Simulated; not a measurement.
**Simulated STM of Cu(111)-(2x2)-Pb, top site**

Wanted: filled- and empty-state images of Cu(111)-(2x2)-Pb, top site.

Program: an electronic-structure code. Level of theory: plane-wave DFT, PBE, built-in PAW, in the first sound run; inputs show where later runs differ. Results are calculated unless marked as measured.

### Step 1. The structure

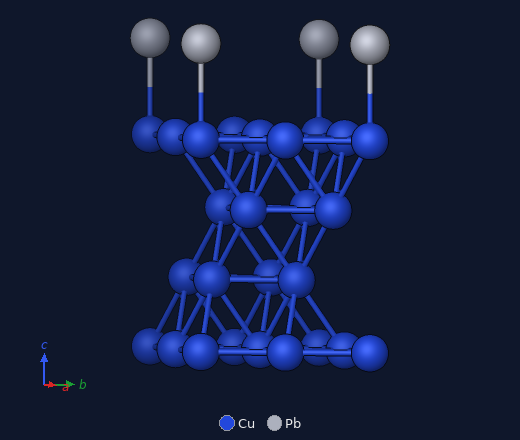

The cell as given, from the side, with the c axis up (copper blue, lead light grey). Some periodic images of atoms are drawn too.

The cell holds 17 atoms: 16 Cu and 1 Pb. Cell: a = 5.105 Å, b = 5.105 Å, c = 26.088 Å, α = 90.0°, β = 90.0°, γ = 60.0°. Vacuum lies along c.

### Step 2. Relaxing the slab

The structure is relaxed first, because levels and dipoles at a surface follow the positions of the outer atoms.

The input, input.yaml:

```yaml
crystal:
  lattice:
    - [5.1053109602, 0.0, 0.0]
    - [2.5526554801, 4.4213289857, 0.0]
    - [0.0, 0.0, 26.0877582649]
  atoms:
    - { symbol: Cu, position: [0.0, 0.0, 0.3258233196] }
    - { symbol: Cu, position: [0.0, 0.5, 0.3258233196] }
    - { symbol: Cu, position: [0.5, 0.0, 0.3258233196] }
    - { symbol: Cu, position: [0.5, 0.5, 0.3258233196] }
    - { symbol: Cu, position: [0.16666667, 0.16666667, 0.405716519] }
    - { symbol: Cu, position: [0.16666667, 0.66666667, 0.405716519] }
    - { symbol: Cu, position: [0.66666667, 0.16666667, 0.405716519] }
    - { symbol: Cu, position: [0.66666667, 0.66666667, 0.405716519] }
    - { symbol: Cu, position: [0.33333333, 0.33333333, 0.4856097184] }
    - { symbol: Cu, position: [0.33333333, 0.83333333, 0.4856097184] }
    - { symbol: Cu, position: [0.83333333, 0.33333333, 0.4856097184] }
    - { symbol: Cu, position: [0.83333333, 0.83333333, 0.4856097184] }
    - { symbol: Cu, position: [0.0, 0.0, 0.5655029177] }
    - { symbol: Cu, position: [0.0, 0.5, 0.5655029177] }
    - { symbol: Cu, position: [0.5, 0.0, 0.5655029177] }
    - { symbol: Cu, position: [0.5, 0.5, 0.5655029177] }
    - { symbol: Pb, position: [0.0, 0.0, 0.6741766804] }
kpoints:
  mp_grid: { grid: [6, 6, 1] }
hamiltonian:
  xc: pbe
scf:
  occupations: { method: fermi_dirac, width: 0.1 }
  convergence: { dr2_threshold: 1.0e-08 }
efield:
  axis: 3
  dipole_correction: true
  ramp_position: 0.97
  ramp_width: 0.06
relax:
  f_tol: 0.015
  max_steps: 90
  constraints: [{ sites: [0, 1, 2, 3, 4, 5, 6, 7] }]
output:
  write_potential: true
  write_density: true
  volumetric_format: npy
```

Launch:

```
$ dft run input.yaml --threads 4 --pin off --max-ram 12288MiB --backend cpu --events-out ev --progress --plain --runs-dir out
```

Numbers of over 12 decimals in the logs are rounded to 6 here.

Log:

```text
Engine: dft, x86_64-unknown-linux-gnu
Pseudopotentials: kind: paw
Pseudopotential: Cu, paw, valence charge 19, recommended cutoff 420 eV (normal), Cu.paw
Pseudopotential: Pb, paw, valence charge 14, recommended cutoff 420 eV (normal), Pb.paw
Functional definition: PBE
  parameter kappa = 0.804
  parameter beta = 0.066725
  exchange = pbe_x(kappa = kappa, mu = beta*pi^2/3)
  correlation = pbe_c(beta = beta)
Crystal: 17 atoms, lattice volume = 588.860 Å³
Basis set: ecut = 420 eV, 11589 PW (Γ), exchange–correlation on 72×72×360 points (8 copies of the dense FFT grid, shifted against one another)
Bands: 191, of which v1, the nominal top of the filled ones, is band 159 counted from 1 (158 counted from 0)
Symmetry: 6 space group operations
Space group: P3m1 (ITA 156), of the structure as read, at distance tolerance 8.4e-5 Å
k-points: 7 of 36 (time reversal used)
Non-local potential: Cu, projectors of the file, l = 0: 3, l = 1: 2, l = 2: 3, l = 3: 1
Non-local potential: Pb, projectors of the file, l = 0: 2, l = 1: 2, l = 2: 2, l = 3: 2
PAW form: soft (Blöchl's): semilocal exchange-correlation on the pseudo side does not see the compensation charge
PAW one-centre angular grid: Cu, 590 points (default); XC on 64 Gauss nodes
PAW one-centre angular grid: Pb, 590 points (default); XC on 64 Gauss nodes
Initial density: superposition of atomic densities (neutral atoms: chi_scale 0, normalization atom), corrected by the library's trained network
Initial wavefunctions: pseudopotential atomic-orbital guess
Functional: x = pbe(κ = 0.804, μ = 0.219515), c = pbe(β = 0.066725)
SCF iter   1: F=—  HF=-117905.103529 eV  |F-HF|=—  |Δ(HF+E_count)|=         —  Δρ=4.03e-3  dr2=2.49e0  ethr=1.77e-3  p=0.192 e·Å  D=5.89e-2 V/Å  ΔV_dip=-1.54 eV  dr2_dipole=1.37e0  V_vac-E_F(+/−)=3.31/4.84 eV  ⟨swp⟩=6.9  Hψ=5306  notcnv=0  defer=101
efield: sawtooth ramp at fractional position 0.9700 (set: `efield.ramp_position`, or a place that a band, a saddle search or an elastic batch's reference lends), width 0.0600; the density the first Hamiltonian is built on has a dipole p = 0.192 e·Å; the dipole correction subtracts the counter field D = 5.89e-2 V/Å, which shifts the + side's vacuum level by -1.54 eV against the − side's; the planar-averaged density in the ramp window peaks in size at 5.2e-5 e/Å³
preconditioner: auto → LDOS  [metal: Δε(μ)=0.039 eV  Ē_g=8.428 eV  σ=0.100 eV  W_gap=0.10  n_scr=128 (ndim 8)  ℏωp=21.1 eV  f_vac=0.580  D(μ)=8.97/eV (n_scr^D=54)  β→1.0]
SCF iter   2: F=—  HF=-117905.063326 eV  |F-HF|=—  |Δ(HF+E_count)|=   4.02e-2  Δρ=2.28e-3  dr2=5.07e-2  ethr=7.82e-4  p=0.162 e·Å  D=4.97e-2 V/Å  ΔV_dip=-1.30 eV  dr2_dipole=1.35e-2  V_vac-E_F(+/−)=3.51/4.81 eV  ⟨swp⟩=2.4  Hψ=1606  notcnv=0  defer=119
SCF iter   3: F=—  HF=-117905.073887 eV  |F-HF|=—  |Δ(HF+E_count)|=   1.06e-2  Δρ=3.31e-3  dr2=4.89e-2  ethr=1.59e-5  p=0.155 e·Å  D=4.75e-2 V/Å  ΔV_dip=-1.24 eV  dr2_dipole=3.69e-3  V_vac-E_F(+/−)=3.54/4.78 eV  ⟨swp⟩=2.3  Hψ=2371  notcnv=0  defer=119
SCF iter   4: F=—  HF=-117905.066005 eV  |F-HF|=—  |Δ(HF+E_count)|=   7.88e-3  Δρ=1.36e-3  dr2=8.95e-3  ethr=1.54e-5  p=0.155 e·Å  D=4.78e-2 V/Å  ΔV_dip=-1.25 eV  dr2_dipole=3.04e-4  V_vac-E_F(+/−)=3.55/4.79 eV  ⟨swp⟩=2.0  Hψ=2024  notcnv=0  defer=119
SCF iter   5: F=—  HF=-117905.064951 eV  |F-HF|=—  |Δ(HF+E_count)|=   1.05e-3  Δρ=2.45e-4  dr2=6.89e-4  ethr=2.81e-6  p=0.155 e·Å  D=4.77e-2 V/Å  ΔV_dip=-1.24 eV  dr2_dipole=3.28e-5  V_vac-E_F(+/−)=3.56/4.80 eV  ⟨swp⟩=2.0  Hψ=1798  notcnv=0  defer=119
SCF iter   6: F=—  HF=-117905.065010 eV  |F-HF|=—  |Δ(HF+E_count)|=   5.93e-5  Δρ=1.98e-4  dr2=2.62e-4  ethr=2.17e-7  p=0.155 e·Å  D=4.76e-2 V/Å  ΔV_dip=-1.24 eV  dr2_dipole=3.37e-6  V_vac-E_F(+/−)=3.56/4.80 eV  ⟨swp⟩=2.1  Hψ=1840  notcnv=0  defer=119
SCF iter   7: F=—  HF=-117905.065088 eV  |F-HF|=—  |Δ(HF+E_count)|=   7.73e-5  Δρ=3.61e-5  dr2=2.01e-5  ethr=8.23e-8  p=0.155 e·Å  D=4.76e-2 V/Å  ΔV_dip=-1.24 eV  dr2_dipole=2.55e-6  V_vac-E_F(+/−)=3.57/4.81 eV  ⟨swp⟩=2.0  Hψ=1767  notcnv=0  defer=119
SCF iter   8: F=—  HF=-117905.064911 eV  |F-HF|=—  |Δ(HF+E_count)|=   1.76e-4  Δρ=2.68e-5  dr2=4.57e-6  ethr=6.32e-9  p=0.155 e·Å  D=4.76e-2 V/Å  ΔV_dip=-1.24 eV  dr2_dipole=1.32e-10  V_vac-E_F(+/−)=3.57/4.81 eV  ⟨swp⟩=2.0  Hψ=2008  notcnv=0  defer=119
SCF iter   9: F=—  HF=-117905.064912 eV  |F-HF|=—  |Δ(HF+E_count)|=   1.05e-6  Δρ=1.34e-5  dr2=1.56e-6  ethr=1.44e-9  p=0.155 e·Å  D=4.76e-2 V/Å  ΔV_dip=-1.24 eV  dr2_dipole=2.58e-9  V_vac-E_F(+/−)=3.57/4.81 eV  ⟨swp⟩=2.0  Hψ=1836  notcnv=0  defer=119
SCF iter  10: F=—  HF=-117905.064913 eV  |F-HF|=—  |Δ(HF+E_count)|=   1.71e-7  Δρ=8.20e-6  dr2=4.73e-7  ethr=4.90e-10  p=0.155 e·Å  D=4.76e-2 V/Å  ΔV_dip=-1.24 eV  dr2_dipole=5.09e-8  V_vac-E_F(+/−)=3.57/4.81 eV  ⟨swp⟩=2.0  Hψ=1928  notcnv=0  defer=119
SCF iter  11: F=—  HF=-117905.064913 eV  |F-HF|=—  |Δ(HF+E_count)|=   1.31e-7  Δρ=4.44e-6  dr2=9.67e-8  ethr=1.49e-10  p=0.155 e·Å  D=4.76e-2 V/Å  ΔV_dip=-1.24 eV  dr2_dipole=1.88e-9  V_vac-E_F(+/−)=3.57/4.81 eV  ⟨swp⟩=2.0  Hψ=1861  notcnv=0  defer=119
SCF iter  12: F=—  HF=-117905.064913 eV  |F-HF|=—  |Δ(HF+E_count)|=   1.55e-7  Δρ=2.05e-6  dr2=2.46e-8  ethr=3.04e-11  p=0.155 e·Å  D=4.76e-2 V/Å  ΔV_dip=-1.24 eV  dr2_dipole=1.36e-9  V_vac-E_F(+/−)=3.57/4.81 eV  ⟨swp⟩=2.0  Hψ=1919  notcnv=0  defer=119
SCF iter  13: F=—  HF=-117905.064913 eV  |F-HF|=—  |Δ(HF+E_count)|=   8.94e-8  Δρ=1.35e-6  dr2=1.21e-8  ethr=3.14e-12  p=0.155 e·Å  D=4.76e-2 V/Å  ΔV_dip=-1.24 eV  dr2_dipole=4.48e-11  V_vac-E_F(+/−)=3.57/4.81 eV  ⟨swp⟩=9.1  Hψ=8893  notcnv=0
SCF iter  14: F=-117905.064913 eV  HF=-117905.064913 eV  |F-HF|=1.92e-8  |Δ(HF+E_count)|=   4.91e-8  Δρ=5.58e-7  dr2=2.55e-9  ethr=3.14e-12  p=0.155 e·Å  D=4.76e-2 V/Å  ΔV_dip=-1.24 eV  dr2_dipole=1.49e-11  V_vac-E_F(+/−)=3.57/4.81 eV  ⟨swp⟩=8.7  Hψ=8081  notcnv=0
SCF 1 converged in 14 iterations: F = -117905.064913 eV  dr2 = 2.55e-9
  greatest PAW one-centre occupation: 1.000 electrons in one spin orbital (limit 2), on the Cu atom at site 15 (counted from 0), in its partial waves of l = 0
relax step   1: F+E_penalty+E_count = -117905.06491305 eV  Δ(F+E_penalty+E_count) = +0.000e0 eV  max|allowed force component| = 1.328e0 eV/Å  Δτ_max = 0.0000 Å  (14 SCF iters, accepted)
Initial density: handed on by an earlier stage of this run
Initial wavefunctions: those handed on with the density
iter 1 solved again at ethr=2.76e-5 eV; its pass at ethr=3.10e-3 eV (dr2=8.78e-2 eV) is discarded
[...]
preconditioner: auto → LDOS  [metal: Δε(μ)=0.139 eV  Ē_g=8.629 eV  σ=0.100 eV  W_gap=0.33  n_scr=128 (ndim 8)  ℏωp=21.1 eV  f_vac=0.588  D(μ)=8.15/eV (n_scr^D=42)  β→1.0]
SCF iter   2: F=—  HF=-117905.541954 eV  |F-HF|=—  |Δ(HF+E_count)|=   8.88e-4  Δρ=6.19e-4  dr2=1.95e-3  ethr=1.07e-6  p=0.129 e·Å  D=3.97e-2 V/Å  ΔV_dip=-1.04 eV  dr2_dipole=9.85e-5  V_vac-E_F(+/−)=3.77/4.81 eV  ⟨swp⟩=2.1  Hψ=2420  notcnv=0  defer=123
SCF iter   3: F=—  HF=-117905.541921 eV  |F-HF|=—  |Δ(HF+E_count)|=   3.24e-5  Δρ=6.77e-4  dr2=1.73e-3  ethr=6.12e-7  p=0.129 e·Å  D=3.97e-2 V/Å  ΔV_dip=-1.04 eV  dr2_dipole=9.06e-5  V_vac-E_F(+/−)=3.77/4.81 eV  ⟨swp⟩=2.0  Hψ=2271  notcnv=0  defer=123
SCF iter   4: F=—  HF=-117905.541638 eV  |F-HF|=—  |Δ(HF+E_count)|=   2.83e-4  Δρ=1.81e-4  dr2=1.34e-4  ethr=5.44e-7  p=0.129 e·Å  D=3.97e-2 V/Å  ΔV_dip=-1.04 eV  dr2_dipole=8.69e-6  V_vac-E_F(+/−)=3.77/4.81 eV  ⟨swp⟩=2.0  Hψ=1752  notcnv=0  defer=123
SCF iter   5: F=—  HF=-117905.541608 eV  |F-HF|=—  |Δ(HF+E_count)|=   3.06e-5  Δρ=1.26e-4  dr2=5.28e-5  ethr=4.21e-8  p=0.129 e·Å  D=3.97e-2 V/Å  ΔV_dip=-1.04 eV  dr2_dipole=4.58e-7  V_vac-E_F(+/−)=3.77/4.81 eV  ⟨swp⟩=2.0  Hψ=1988  notcnv=0  defer=123
SCF iter   6: F=—  HF=-117905.541596 eV  |F-HF|=—  |Δ(HF+E_count)|=   1.18e-5  Δρ=2.01e-5  dr2=2.19e-6  ethr=1.66e-8  p=0.129 e·Å  D=3.97e-2 V/Å  ΔV_dip=-1.04 eV  dr2_dipole=1.94e-7  V_vac-E_F(+/−)=3.77/4.81 eV  ⟨swp⟩=2.0  Hψ=1794  notcnv=0  defer=123
SCF iter   7: F=—  HF=-117905.541344 eV  |F-HF|=—  |Δ(HF+E_count)|=   2.51e-4  Δρ=1.27e-5  dr2=7.74e-7  ethr=6.88e-10  p=0.129 e·Å  D=3.97e-2 V/Å  ΔV_dip=-1.04 eV  dr2_dipole=1.75e-9  V_vac-E_F(+/−)=3.77/4.81 eV  ⟨swp⟩=3.0  Hψ=2448  notcnv=0  defer=123
SCF iter   8: F=—  HF=-117905.541345 eV  |F-HF|=—  |Δ(HF+E_count)|=   2.74e-7  Δρ=6.59e-6  dr2=2.44e-7  ethr=2.43e-10  p=0.129 e·Å  D=3.97e-2 V/Å  ΔV_dip=-1.04 eV  dr2_dipole=1.55e-11  V_vac-E_F(+/−)=3.77/4.81 eV  ⟨swp⟩=2.0  Hψ=1833  notcnv=0  defer=123
SCF iter   9: F=—  HF=-117905.541345 eV  |F-HF|=—  |Δ(HF+E_count)|=   9.27e-9  Δρ=1.82e-6  dr2=2.06e-8  ethr=7.66e-11  p=0.129 e·Å  D=3.97e-2 V/Å  ΔV_dip=-1.04 eV  dr2_dipole=1.05e-9  V_vac-E_F(+/−)=3.78/4.81 eV  ⟨swp⟩=2.0  Hψ=1858  notcnv=0  defer=123
SCF iter  10: F=-117905.541345 eV  HF=-117905.541345 eV  |F-HF|=5.50e-8  |Δ(HF+E_count)|=   5.20e-8  Δρ=1.13e-6  dr2=6.60e-9  ethr=3.14e-12  p=0.129 e·Å  D=3.97e-2 V/Å  ΔV_dip=-1.04 eV  dr2_dipole=1.29e-10  V_vac-E_F(+/−)=3.78/4.81 eV  ⟨swp⟩=9.1  Hψ=8962  notcnv=0
SCF 6 converged in 10 iterations: F = -117905.541345 eV  dr2 = 6.60e-9
relax step   6: F+E_penalty+E_count = -117905.54134487 eV  Δ(F+E_penalty+E_count) = -1.008e-3 eV  max|allowed force component| = 1.441e-2 eV/Å  Δτ_max = 0.0165 Å  (10 SCF iters, accepted)
NSCF: frozen V_eff on 7 k-points
the band table was solved once a step of the walk had ended and its energy, with any forces and stress, was formed, with the checks that follow a solve (6174 applications of the Hamiltonian). They found nothing against the state; the energy, forces and stress were not computed again (output.eigenvalues in the input reference)
WARN: The input density's exchange-correlation potential varies sharply where the density is thin. Do not read a vacuum level from v_tot or v_xc, or from such a field of the output density. On a cell that repeats whose density bears no net charge and no dipole along the vacuum's axis use v_es (v_loc + v_h of the components); under efield.dipole_correction with no amplitude use v_es + v_field, which holds any external [...]
SCF converged after 10 iterations
Free energy (F): -117905.541345 eV
Harris-Foulkes:  -117905.541345 eV  (|F-HF|=5.50e-8)
Internal energy: -117905.275210 eV  (E = F + TS)
E sigma→0 (E₀):  -117905.408277 eV
Entropy (-TS):   -0.266135 eV (-15.655 meV/atom)
Fermi energy:    3.288644 eV
Dipole field:    D = 0.039686 V/Å  (p = 0.129147 e·Å, saw-weighted, corrected)
Work function:   Φ+ = 3.7750 eV   Φ− = 4.8103 eV
Levels:          The Fermi level and band energies are counted from a zero that moves with the ramp; work functions are not
--- Per-component energies (eV) ---
  E_band       = -9946.300733
  E_kinetic    = 5080.696718
  E_local      = -835936.084474  (includes V_loc(G=0)·N_el)
  E_nonlocal   = 6600.271562
  E_hartree    = 411925.824594
  E_xc         = -1644.424176
  E_vxc        = -1968.782445  (∫ρ·V_xc dr)
  E_paw        = -37024.783393  (= ΣΔE_a)
  E_vpaw       = -7588.723834  (= ΣTr[D̂ρ^β])
  E_aug_tail   = 0.004456  (compensation charges beyond the density's cutoff)
  E_efield     = 0.002563  (sawtooth field / dipole correction)
  E_vefield    = 14.685545  (∫n·V_field dr)
  E_ewald      = 333093.216942
  E_smearing   = -0.266135  (= −TS)
  E_closure    = -0.000000  (closes the sum)
  Σ components = -117905.541345   (vs F -117905.541345, Δ=0.00e0)
--- Forces (eV/Å), atoms counted from 1 ---
  atom   1  Cu     0.00000000    -0.00000000    -0.02857659
  atom   2  Cu    -0.00639915     0.00369455    -0.01265650
  atom   3  Cu     0.00000000    -0.00738911    -0.01265650
  atom   4  Cu     0.00639915     0.00369455    -0.01265650
  atom   5  Cu     0.05205757     0.03005545     0.06631446
  atom   6  Cu    -0.00000000    -0.06011091     0.06631446
  atom   7  Cu    -0.05205757     0.03005545     0.06631446
  atom   8  Cu    -0.00000000    -0.00000000    -0.13194682
  atom   9  Cu     0.00000000     0.00000000    -0.00418905
  atom  10  Cu     0.00259856    -0.00150028    -0.00282949
  atom  11  Cu     0.00000000     0.00300056    -0.00282949
  atom  12  Cu    -0.00259856    -0.00150028    -0.00282949
  atom  13  Cu    -0.00000000     0.00000000     0.01440722
  atom  14  Cu    -0.00024893     0.00014372     0.00339117
  atom  15  Cu    -0.00000000    -0.00028744     0.00339117
  atom  16  Cu     0.00024893     0.00014372     0.00339117
  atom  17  Pb    -0.00000000    -0.00000000    -0.01240999
  max |Σ_I F_I| component: 5.63e-5 eV/Å
--- Band table (eV; the first three rows and the last of 7) ---
  k-point 0: bands = [... 155 lower, 2.8672, 2.8672, 3.1053, 3.7109, 3.7109, 4.0678, 4.4028, 4.4028, ... 28 higher]
  k-point 1: bands = [... 155 lower, 2.5523, 3.0024, 3.0777, 3.3902, 3.4411, 3.5417, 3.7963, 4.4004, ... 28 higher]
  k-point 2: bands = [... 155 lower, 2.4837, 2.8485, 3.1043, 3.1619, 3.4853, 3.6124, 3.9738, 4.3472, ... 28 higher]
  k-point 6: bands = [... 155 lower, 1.7069, 2.3070, 2.3542, 2.4100, 3.6285, 3.6441, 4.0268, 5.3344, ... 28 higher]
--- Relaxed structure (6 steps of the walk, 6 accepted, 0 SCFs on fresh bases) ---
  F+E_penalty+E_count = -117905.54134487 eV   max|allowed force component| = 1.441e-2 eV/Å
  atoms:
    - { symbol: Cu, position: [0.0, 0.0, 0.3258233196] }
    - { symbol: Cu, position: [0.0, 0.500000, 0.3258233196] }
    - { symbol: Cu, position: [0.500000, 0.0, 0.3258233196] }
    - { symbol: Cu, position: [0.5, 0.500000, 0.3258233196] }
    - { symbol: Cu, position: [0.166667, 0.166667, 0.405716519] }
    - { symbol: Cu, position: [0.166667, 0.666667, 0.405716519] }
    - { symbol: Cu, position: [0.666667, 0.166667, 0.405716519] }
    - { symbol: Cu, position: [0.666667, 0.666667, 0.405716519] }
    - { symbol: Cu, position: [0.333333, 0.333333, 0.488355] }
    - { symbol: Cu, position: [0.339553, 0.830224, 0.484901] }
    - { symbol: Cu, position: [0.830224, 0.339553, 0.484901] }
    - { symbol: Cu, position: [0.830224, 0.830224, 0.484901] }
    - { symbol: Cu, position: [-2.9016047729593375e-18, 0, 0.557831] }
    - { symbol: Cu, position: [-0.0012147, 0.500607, 0.570993] }
    - { symbol: Cu, position: [0.500607, -0.0012147, 0.570993] }
    - { symbol: Cu, position: [0.500607, 0.500607, 0.570993] }
    - { symbol: Pb, position: [-7.530187103231457e-18, 0, 0.654267] }
```

Elapsed: 89 s, on 4 threads of Intel Xeon 6975P-C (Granite Rapids), shared host; peak memory 2.6 GiB; 5.8 min of CPU time.

Relaxation path:

| step | energy less that of the first step (eV) | largest force component (eV/Å) |
| --- | --- | --- |
| 1 | 0.0000 | 1.3284 |
| 2 | -0.2521 | 1.0258 |
| 3 | -0.4142 | 0.5512 |
| 4 | -0.4641 | 0.2619 |
| 5 | -0.4754 | 0.0446 |
| 6 | -0.4764 | 0.0144 |

Forces are held to the 6 operations that the run works with; a distortion that breaks them can't arise in this run.

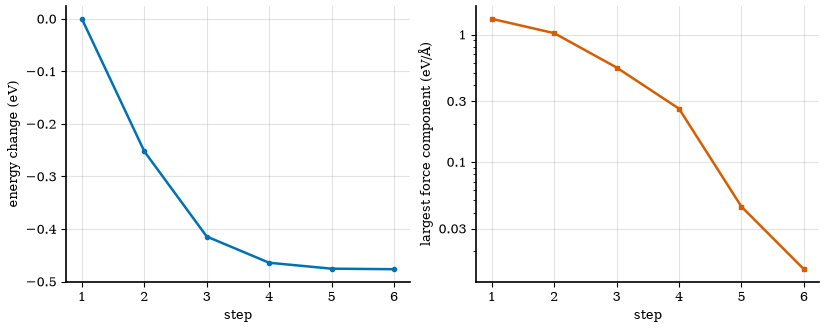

Energy and largest force along the relaxation.

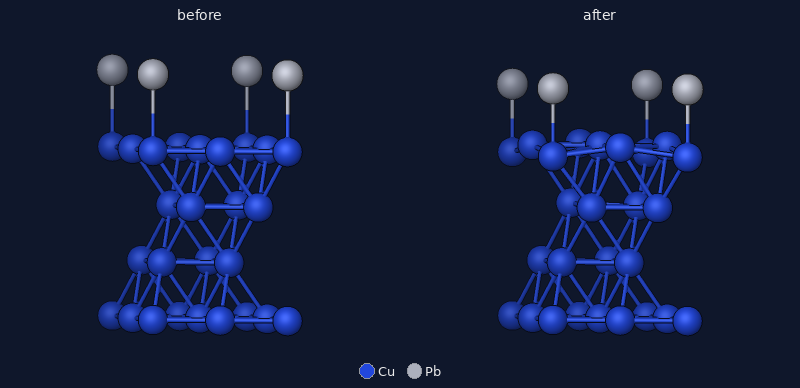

Before and after, at one scale.

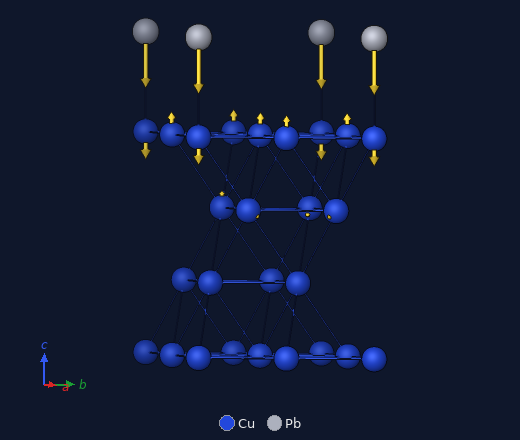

Displacements in the relaxation, exaggerated; the longest in the cell stands for 0.52 Å. Some periodic images of atoms are drawn too.

The atoms that moved most (Å):

| atom | dx | dy | dz | length |
| --- | --- | --- | --- | --- |
| Pb17 | 0.000 | 0.000 | -0.519 | 0.519 |
| Cu13 | 0.000 | 0.000 | -0.200 | 0.200 |
| Cu16 | 0.005 | 0.003 | 0.143 | 0.143 |
| Cu15 | 0.000 | -0.005 | 0.143 | 0.143 |
| Cu14 | -0.005 | 0.003 | 0.143 | 0.143 |
| Cu9 | 0.000 | 0.000 | 0.072 | 0.072 |
| Cu11 | 0.000 | 0.027 | -0.018 | 0.033 |
| Cu10 | 0.024 | -0.014 | -0.018 | 0.033 |

This step gave:

```yaml
energy_at_zero_smearing: -117905.4083 eV
work_function_upper_face: 3.775 eV
work_function_lower_face: 4.810 eV
dipole_along_the_normal: 0.1291 e·Å
step_between_the_vacuum_levels: -1.035 eV
```

The relaxation took 6 steps and lowered the energy by 0.48 eV; the largest force on the free atoms ends at 0.014 eV/Å.

The work function of the upper face is 3.78 eV.

[end of part 1 of 3]

[Logs are printed without paths, hosts, clocks, repeated set-up lines and the standing remarks that a program may print on its own settings, such as how far it seeks lower states.]

[Hosts, paths, dates, database ids (printed as entryN), source tags and the programs' standing remarks are cut or masked in the printed files.]
